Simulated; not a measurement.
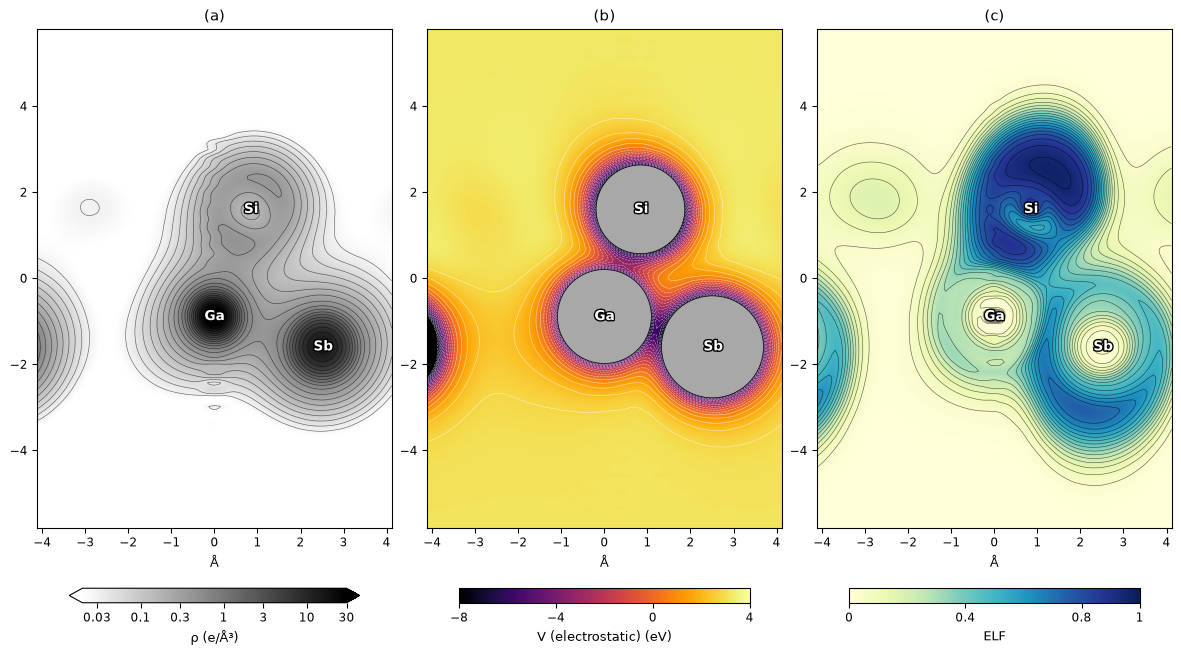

*GaSiSb (slab). (a) valence pseudo-density; (b) electrostatic potential (local pseudopotential plus Hartree) felt by an electron; (c) electron localisation function on the (110) plane of the calculation cell, a cut from vacuum to vacuum. Grey discs cover the atomic cores in the potential map.*

A point of a scan over the structure, not its minimum; not relaxed (largest force 1.3 eV/Å); PAW files of the earlier set (soft_1); the program warned that a starting moment wasn't kept; spin-polarised, but the moments vanished.

Theory: DFT PBE+D3(BJ), scalar-relativistic, plane waves, PAW.

In a PAW calculation such maps are meaningful between the atoms, not at the nuclei.

Q: What do the fields say about this system?

A: The plane passes through Ga, Sb and Si nuclei.
Ga–Sb (2.61 Å): the density is about 0.42 e/Å³ at the midpoint; the ELF is about 0.65 at the midpoint.
Ga–Si (2.63 Å): ρ is about 0.34 e/Å³ halfway; the ELF peaks at about 0.90 in the valence shell of Si, 1.0 Å from its nucleus, and is about 0.75 at the midpoint.
The density dies away to nearly zero in the vacuum.
The ELF also peaks beside Si, away from the bonds: lone-pair regions.
Outside the cores the potential energy rises away from the atoms and is highest in the vacuum; its zero is arbitrary.

The PBE+D3(BJ) single point behind this (3 atoms in its input) took 35 s of wall time on one thread of Arm Neoverse V2, with a peak memory of 0.49 GiB. The command was `dft run input.yaml --threads 1 --pin off --max-ram 3072MiB --backend cpu --events-out ev --progress --plain --runs-dir out`. The host was shared with other jobs. The program was a development build.
